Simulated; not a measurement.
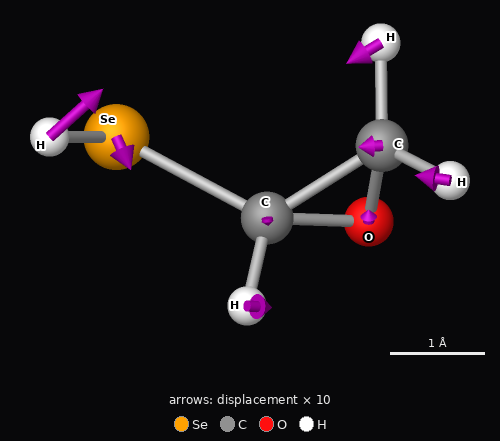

This is a relaxation of C$_{2}$H$_{4}$OSe. The starting structure is drawn; purple arrows show the displacements, 10 times their true length. The two geometries are superimposed by the best rigid fit.

A ball-and-stick model, seen face on.

The start comes from PBE-D4/def2-SVP.

Level of theory: RKS PBE0-D4/def2-TZVP. (force threshold 0.005 eV/Å; at most 150 steps)

### What happened in the run?

An H atom moves most after the best rigid fit: 0.077 Å. Largest moves by element: H 0.077 Å, Se 0.040 Å, C 0.026 Å, O 0.016 Å. Among the contacts that change: C–Se 1.967 → 1.940 Å, C–H 1.107 → 1.087 Å, H–Se 1.487 → 1.470 Å, C–C 1.475 → 1.458 Å. The energy falls by 0.95 kcal/mol in 8 geometry steps. Largest force component: 0.67 eV/Å at the start, 0.0042 eV/Å at the end. The run took of the order of 2.2 core-minutes on a shared host.
